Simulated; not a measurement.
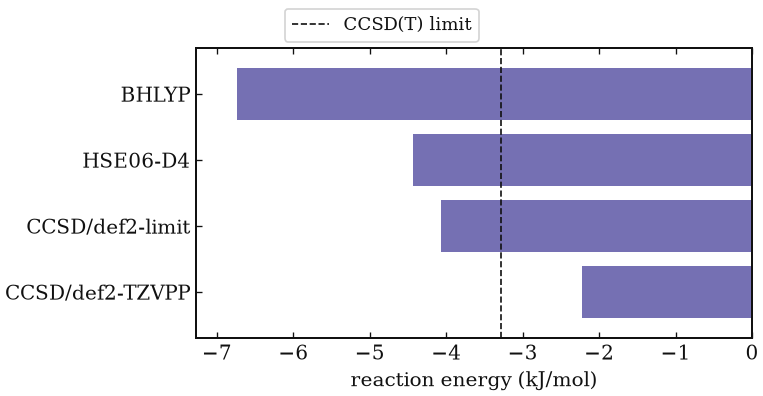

Electronic reaction energy of BSnNH₄ClF (N[BH][SnH]([F])[Cl]) + BSi₂H₆Cl (B[SiH]([SiH3])Cl) → B₂SiNH₆Cl (B[SiH](Cl)BN) + SnSiH₄ClF ([F][SnH]([SiH3])[Cl]) (SMILES in brackets) at several levels (functionals in def2-TZVPP unless a basis is named), isolated molecules at PBE0-D4 triple-zeta geometries, minima by their frequencies, no zero-point or thermal terms. The line is frozen-core CCSD(T) at the basis limit (MP2 extrapolated from triple and quadruple zeta, plus CCSD(T) less MP2 in a smaller set). No dispersion term is added to BHLYP. The distance of CCSD/def2-TZVPP to the limit includes basis error. Core potentials past Kr.

**What range do the values span, the line included?**

From −6.7 kJ/mol (BHLYP) to −2.2 kJ/mol (CCSD/def2-TZVPP).

**What do zero-point energy and temperature add?**

Zero-point change −0.3 kJ/mol; at 298.15 K and 1 bar the CCSD(T) limit plus thermal terms gives an enthalpy of reaction of −3.4 and a free energy of −4.1 kJ/mol (harmonic PBE0-D4 modes, ideal gas).

Known limits of this run: outer-core shells are correlated without core-valence functions, which makes the correlated values less sure; spin-orbit coupling is left out, and with Sn it can shift these values; one conformer of each flexible molecule.
